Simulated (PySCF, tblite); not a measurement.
**C4H10BNSe: geometry, infrared bands and NMR shifts**

Aim: predict the infrared bands and NMR shifts of C4H10BNSe (`[BH3-][N+]#CCC[Se]C`).

The runs use tblite 0.8.0 and PySCF 2.14.0, with density-fitted response routines of our own; the level of theory stands in each step. All values are computed, except where a source is named. Atoms count from 0, in the outputs and in this text.

### 1 Starting geometry

17 atoms, charge 0, multiplicity 1; geometry from: force field or distance geometry start.

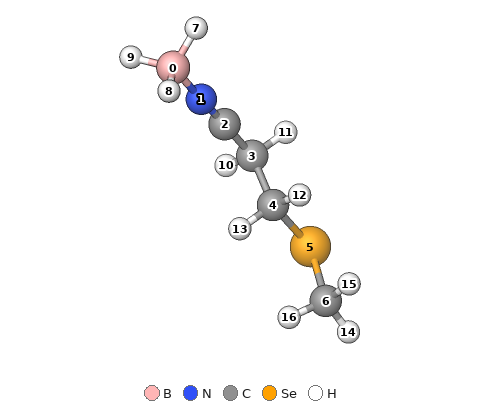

The starting geometry (boron pink, nitrogen blue, carbon grey, selenium orange, hydrogen white), atoms numbered; sticks join atoms by distance.

### 2 Geometry optimisation with GFN2-xTB

What the job is given:

```
{"job": {"kind": "relax", "xc": "GFN2-xTB", "basis": "xTB"}, "charge": 0, "multiplicity": 1}
B     -3.843700    -0.254500    -0.231200
N     -2.494400     0.122400     0.221200
C     -1.418300     0.401600     0.592900
C     -0.082000     0.776300     1.034800
C      0.972200     0.103200     0.172000
Se     2.752200     0.598500     0.779500
C      3.616600    -0.456800    -0.611800
H     -4.379300    -0.913500     0.604700
H     -3.768800    -0.873200    -1.244200
H     -4.494500     0.735800    -0.411600
H      0.025200     1.871100     0.993000
H      0.040200     0.436200     2.098200
H      0.862600    -0.999200     0.224700
H      0.856100     0.435300    -0.892400
H      4.713700    -0.361700    -0.505200
H      3.323700    -1.524800    -0.490300
H      3.311600    -0.084700    -1.604600
```

Run with:

```
> OMP_NUM_THREADS=1 python probes_run.py task.json out
```

This one command runs all jobs of the session in turn.

The program printed:

```text
step      E/eV     max force
  0    -570.06136    1.813
  1    -570.05068    4.989
  2    -570.15084    0.525
  3    -570.16368    0.429
  4    -570.18271    0.289
  5    -570.19055    0.306
  6    -570.19900    0.194
  7    -570.20250    0.153
  8    -570.20518    0.120
  9    -570.20690    0.109
 10    -570.20843    0.125
 11    -570.20948    0.086
 12    -570.21014    0.060
 13    -570.21058    0.049
 14    -570.21102    0.062
 15    -570.21149    0.061
 16    -570.21196    0.071
 17    -570.21242    0.067
 18    -570.21288    0.060
 19    -570.21337    0.068
 20    -570.21386    0.068
 21    -570.21432    0.055
 22    -570.21469    0.047
 23    -570.21495    0.040
 24    -570.21511    0.034
 25    -570.21519    0.024
 26    -570.21525    0.021
 27    -570.21530    0.020
 28    -570.21536    0.024
 29    -570.21542    0.026
 30    -570.21548    0.027
 31    -570.21555    0.027
 32    -570.21564    0.028
 33    -570.21572    0.029
 34    -570.21579    0.020
 35    -570.21583    0.013
 36    -570.21585    0.011
 37    -570.21586    0.011
 38    -570.21587    0.008
```

The steps of the relaxation: (not every step is listed) (the energy doesn't fall at every step)

| step | energy from step 0 (eV) | largest force (eV/Å) |
| --- | --- | --- |
| 0 | 0.0000 | 1.8133 |
| 1 | 0.0107 | 4.9889 |
| 2 | -0.0895 | 0.5247 |
| 3 | -0.1023 | 0.4288 |
| 4 | -0.1214 | 0.2887 |
| 5 | -0.1292 | 0.3058 |
| 6 | -0.1376 | 0.1936 |
| 7 | -0.1411 | 0.1526 |
| 8 | -0.1438 | 0.1196 |
| 10 | -0.1471 | 0.1248 |
| 12 | -0.1488 | 0.0600 |
| 14 | -0.1497 | 0.0623 |
| 16 | -0.1506 | 0.0714 |
| 18 | -0.1515 | 0.0604 |
| 20 | -0.1525 | 0.0684 |
| 22 | -0.1533 | 0.0471 |
| 24 | -0.1537 | 0.0337 |
| 26 | -0.1539 | 0.0212 |
| 28 | -0.1540 | 0.0236 |
| 30 | -0.1541 | 0.0273 |
| 32 | -0.1543 | 0.0277 |
| 33 | -0.1544 | 0.0293 |
| 34 | -0.1544 | 0.0197 |
| 35 | -0.1545 | 0.0130 |
| 36 | -0.1545 | 0.0114 |
| 37 | -0.1545 | 0.0110 |
| 38 | -0.1545 | 0.0082 |

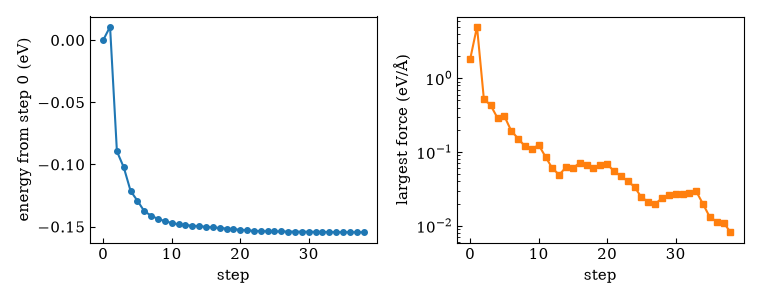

Energy and force, step by step.

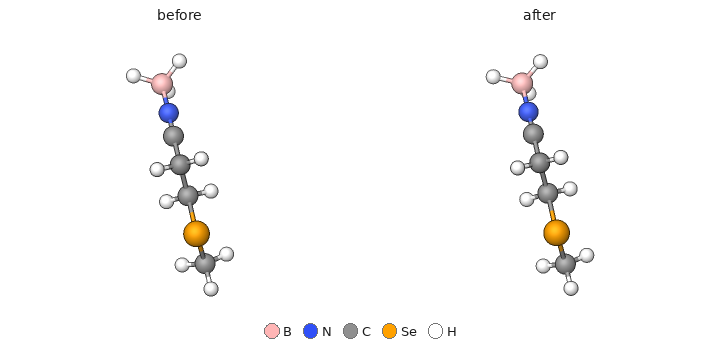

Before and after, at one scale.

Distances of close pairs at the start and the end, largest changes first:

| bond | before (Å) | after (Å) | change (Å) |
| --- | --- | --- | --- |
| C4–Se5 | 1.945 | 1.979 | +0.034 |
| C4–H13 | 1.121 | 1.092 | -0.029 |
| C3–H11 | 1.123 | 1.096 | -0.028 |
| C6–H15 | 1.114 | 1.087 | -0.027 |
| N1–C2 | 1.172 | 1.151 | -0.021 |
| C6–H14 | 1.106 | 1.086 | -0.020 |
| C2–C3 | 1.456 | 1.437 | -0.020 |
| C4–H12 | 1.109 | 1.092 | -0.017 |

The end geometry stands in the next job.

### 3 Infrared spectrum with GFN2-xTB

What the job is given:

```
{"job": {"kind": "ir", "xc": "GFN2-xTB", "basis": "xTB"}, "charge": 0, "multiplicity": 1}
B     -3.840453    -0.251830    -0.228194
N     -2.511107     0.128348     0.245106
C     -1.467958     0.432508     0.625030
C     -0.137616     0.773736     1.047624
C      0.892027     0.090365     0.148282
Se     2.723626     0.561924     0.731672
C      3.658111    -0.475072    -0.628743
H     -4.316115    -0.922016     0.635378
H     -3.652617    -0.860705    -1.237126
H     -4.428632     0.769394    -0.407859
H     -0.011362     1.861181     1.003302
H      0.004564     0.458379     2.087195
H      0.797254    -0.996237     0.200369
H      0.780933     0.413162    -0.888950
H      4.723786    -0.337351    -0.468157
H      3.398637    -1.525516    -0.521561
H      3.379925    -0.108241    -1.613766
```

The program printed:

```text
mode    cm-1     km/mol
  1      17.2      0.02
  2      44.9     12.69
  3      57.1      1.52
  4      61.0      8.24
  5     135.3      0.84
  6     141.1      0.25
  7     167.1      0.01
  8     206.7      0.38
  9     232.0      0.13
 10     329.8      0.01
 11     417.5      6.57
 12     575.8     21.00
 13     620.6      8.25
 14     727.9     55.45
 15     751.3     10.51
 16     846.2      9.42
 17     850.1      8.84
 18     874.9     35.78
 19     885.8      5.16
 20     923.0      1.37
 21    1033.4     21.75
 22    1079.4    165.15
 23    1082.0      0.87
 24    1101.1     48.47
 25    1172.0      7.11
 26    1173.5      8.01
 27    1178.7     23.02
 28    1215.0      0.16
 29    1281.1     44.67
 30    1291.0     11.28
 31    1419.9      6.29
 32    1427.7      9.19
 33    1432.7      6.60
 34    1437.8      0.07
 35    2365.0    107.68
 36    2414.8    180.28
 37    2425.8    182.97
 38    2442.2    293.95
 39    2927.9      0.98
 40    2943.9      7.19
 41    2957.3     18.72
 42    2961.5     10.74
 43    3004.3      6.67
 44    3013.2     12.90
 45    3034.9      6.53
```

The strongest bands and the atoms that carry them (share of the mass-weighted mode):

| cm⁻¹ | km/mol | atoms |
| --- | --- | --- |
| 728 | 55.5 | B0 41 %, C3 26 % |
| 1079 | 165.2 | C3 25 %, N1 23 %, H10 14 %, C2 12 % |
| 1101 | 48.5 | H8 28 %, H9 27 %, H7 26 %, B0 19 % |
| 1281 | 44.7 | C3 22 %, H10 18 %, H11 18 % |
| 2365 | 107.7 | C2 56 %, N1 39 % |
| 2415 | 180.3 | H8 76 % |
| 2426 | 183.0 | H9 45 %, H7 45 % |
| 2442 | 293.9 | H7 40 %, H9 39 %, H8 16 % |

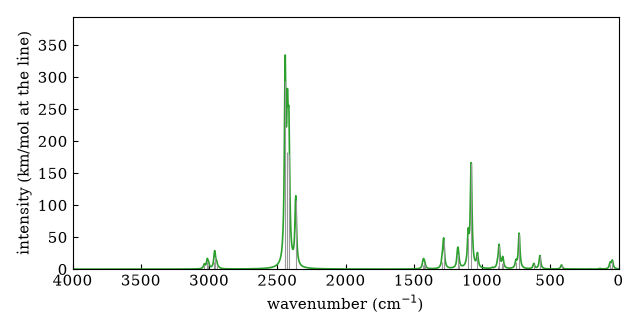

The infrared spectrum from these modes, unscaled. Lines are broadened to a width of 14 cm⁻¹ (Lorentzian).

### 4 Shielding tensors: PBE0/pcSseg-1

Settings changed since step 3:

```diff
@@ -1,2 +1,2 @@
-{"job": {"kind": "ir", "xc": "GFN2-xTB", "basis": "xTB"}, "charge": 0, "multiplicity": 1}
+{"job": {"kind": "nmr", "xc": "PBE0", "basis": "pcSseg-1"}, "charge": 0, "multiplicity": 1}
 B     -3.840453    -0.251830    -0.228194
```

Method: GIAO PBE0/pcSseg-1 NMR shielding, non-relativistic, gas phase.

The program printed:

```text
coarse grid: 63072 points
cycle   1  E = -2638.6071212010  dE = -2.882e-01  |g| = 8.104e-01  |ddm| = 3.719e+00
cycle   2  E = -2638.4346803183  dE =  1.724e-01  |g| = 1.070e+00  |ddm| = 1.201e+00
cycle   3  E = -2638.6548170010  dE = -2.201e-01  |g| = 4.323e-01  |ddm| = 9.491e-01
cycle   4  E = -2638.6930678985  dE = -3.825e-02  |g| = 8.948e-02  |ddm| = 2.567e-01
cycle   5  E = -2638.6944851508  dE = -1.417e-03  |g| = 2.071e-02  |ddm| = 7.350e-02
cycle   6  E = -2638.6946021017  dE = -1.170e-04  |g| = 4.713e-03  |ddm| = 2.244e-02
cycle   7  E = -2638.6946071903  dE = -5.089e-06  |g| = 1.614e-03  |ddm| = 4.703e-03
final grid: 133832 points
cycle   8  E = -2638.6945953656  dE =  5.006e-07  |g| = 2.186e-03  |ddm| = 2.811e-03
cycle   9  E = -2638.6945934020  dE =  1.964e-06  |g| = 3.710e-03  |ddm| = 3.720e-03
cycle  10  E = -2638.6945963600  dE = -2.958e-06  |g| = 7.589e-04  |ddm| = 2.414e-03
cycle  11  E = -2638.6945964935  dE = -1.335e-07  |g| = 6.393e-05  |ddm| = 4.956e-04
cycle  12  E = -2638.6945964944  dE = -8.949e-10  |g| = 7.524e-06  |ddm| = 7.148e-05
converged SCF energy = -2638.6945964944

GIAO shielding tensors (ppm)
atom      isotropic    diamagn.    paramagn.     s11        s22        s33       span
  0 B      143.843     193.525     -49.683    132.072    132.304    167.152     35.080
  1 N       29.180     329.828    -300.648   -116.716   -115.716    319.971    436.687
  2 C       72.460     268.464    -196.004    -22.841    -17.012    257.233    280.075
  3 C      169.409     248.160     -78.750    153.030    167.590    187.607     34.577
  4 C      154.205     249.173     -94.968    126.554    161.089    174.972     48.419
  5 Se    1627.707    2997.454   -1369.747   1252.169   1397.822   2233.130    980.961
  6 C      170.462     247.271     -76.809    152.350    170.953    188.082     35.732
  7 H       29.865      29.417       0.448     26.511     28.892     34.191      7.680
  8 H       29.838      31.105      -1.268     26.381     29.123     34.009      7.628
  9 H       29.860      29.212       0.648     26.503     28.872     34.205      7.703
 10 H       28.976      28.173       0.803     22.830     29.896     34.203     11.373
 11 H       28.978      28.106       0.872     22.825     29.898     34.211     11.386
 12 H       28.935      32.792      -3.857     22.688     29.123     34.994     12.307
 13 H       28.939      32.832      -3.893     22.695     29.132     34.991     12.295
 14 H       29.851      26.862       2.989     24.081     26.164     39.309     15.228
 15 H       29.374      29.317       0.057     23.278     27.096     37.749     14.471
 16 H       29.375      29.356       0.018     23.276     27.101     37.747     14.471
```

Run time: 28 s. Hardware: 1 thread of Arm Neoverse V2, shared host; peak memory 0.91 GiB.

Shifts follow as δ = σ(reference) − σ, with reference shieldings (ppm) from runs at the same level and on the same kind of geometry: ¹H TMS 31.72, ¹³C TMS 186.9, ¹⁵N NH3 267.7, ¹¹B BF3·OEt2 100.1, ⁷⁷Se Me2Se 1758. The references are single molecules in the gas phase, so shifts against H2O, NH3, PH3, H3PO4 or CFCl3 are not on the usual liquid scales and can be off by tens of ppm. Atoms listed in one row are averaged.

| atoms | environment | σ (ppm) | δ (ppm) |
| --- | --- | --- | --- |
| C2 | nitrilium-type carbon | 72.5 | 114.5 |
| C4 | sp3 CH2 bonded to Se | 154.2 | 32.7 |
| C3 | sp3 CH2 α to a nitrile | 169.4 | 17.5 |
| C6 | methyl carbon bonded to Se | 170.5 | 16.5 |
| H12, H13 | hydrogen on an sp3 CH2 bonded to Se | 28.94 | 2.78 |
| H10, H11 | hydrogen on an sp3 CH2 α to a nitrile | 28.98 | 2.74 |
| H14, H15, H16 | hydrogen on a methyl carbon bonded to Se | 29.53 | 2.18 |
| H7, H8, H9 | hydrogen on a boron bonded to N | 29.85 | 1.86 |
| B0 | boron bonded to N, 3 H | 143.8 | -43.8 |
| N1 | donor nitrogen of a Lewis adduct | 29.2 | 238.5 |
| Se5 | selenium bonded to 2 C | 1628 | 131 |

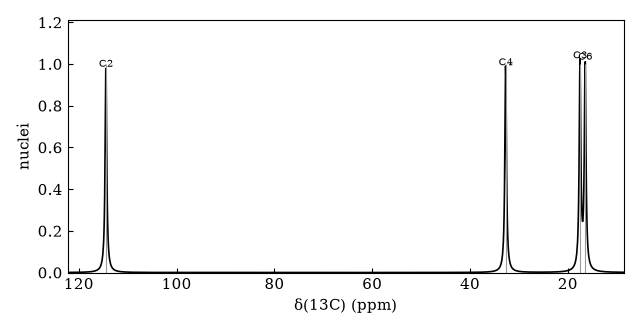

¹³C lines at the computed shifts, without couplings. Lines are broadened to a width of 0.39 ppm (Lorentzian).

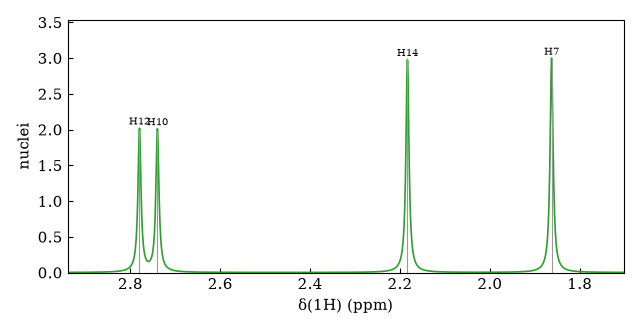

¹H lines at the computed shifts, without couplings. Lines are broadened to a width of 0.01 ppm (Lorentzian).

The run also stored atomic charges by several schemes (e):

| atoms | Mulliken | IAO | Hirshfeld | ESP fit |
| --- | --- | --- | --- | --- |
| B0 | -0.11 | -0.42 | -0.10 | -0.16 |
| N1 | -0.26 | 0.05 | 0.00 | -0.03 |
| C2 | 0.26 | 0.20 | 0.17 | 0.24 |
| C3 | -0.15 | -0.29 | -0.04 | -0.16 |
| C4 | -0.31 | -0.36 | -0.08 | -0.43 |
| Se5 | -0.12 | 0.13 | 0.04 | -0.09 |
| C6 | -0.34 | -0.54 | -0.13 | -0.56 |

Hirshfeld charges:

B0 -0.10; N1 0.00; C2 0.17; C3 -0.04; C4 -0.08; Se5 0.04; C6 -0.13; H7 -0.08; H8 -0.08; H9 -0.08; H10 0.07; H11 0.07; H12 0.05; H13 0.05; H14 0.06; H15 0.05; H16 0.05

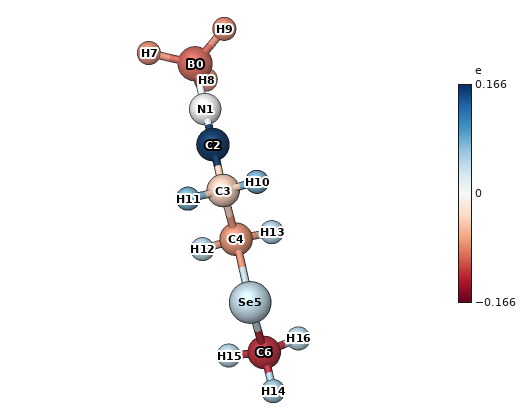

Hirshfeld charges, as colours on the atoms.

Mayer bond orders: B0–N1 0.79, N1–C2 2.57, C2–C3 1.04, C3–C4 1.01, C4–Se5 1.01, Se5–C6 1.03.

### 5 Results

```
                                                              quantity                        value
                             strongest single infrared mode (GFN2-xTB)        2442 cm⁻¹, 294 km/mol
                                          zero-point energy (GFN2-xTB)                81.0 kcal/mol
                                ¹³C shifts against TMS (PBE0/pcSseg-1)  114.5, 32.7, 17.5, 16.5 ppm
¹H shifts against TMS (PBE0/pcSseg-1, means over atoms taken as alike)   2.78, 2.74, 2.18, 1.86 ppm
                           ¹¹B shifts against BF3·OEt2 (PBE0/pcSseg-1)                    -43.8 ppm
                                ¹⁵N shifts against NH3 (PBE0/pcSseg-1)                    238.5 ppm
                             ⁷⁷Se shifts against Me2Se (PBE0/pcSseg-1)                      131 ppm
```

What this shows: Relaxing lowered the energy by 0.155 eV in 38 steps; the close pair that moved most is C4–Se5, from 1.945 to 1.979 Å. All 45 modes are real, so the xTB geometry is a minimum. The strongest single mode, at 2442 cm⁻¹, moves mainly H7 and H9. Unscaled tight-binding wavenumbers are off by several per cent, some by more. Its intensities can rank the bands wrongly. At PBE0/pcSseg-1: Shielding is most anisotropic at Se5 (span 981 ppm, paramagnetic term -1370 ppm). Spin-orbit coupling is left out, which matters for shieldings and couplings at and beside the heavy atoms.
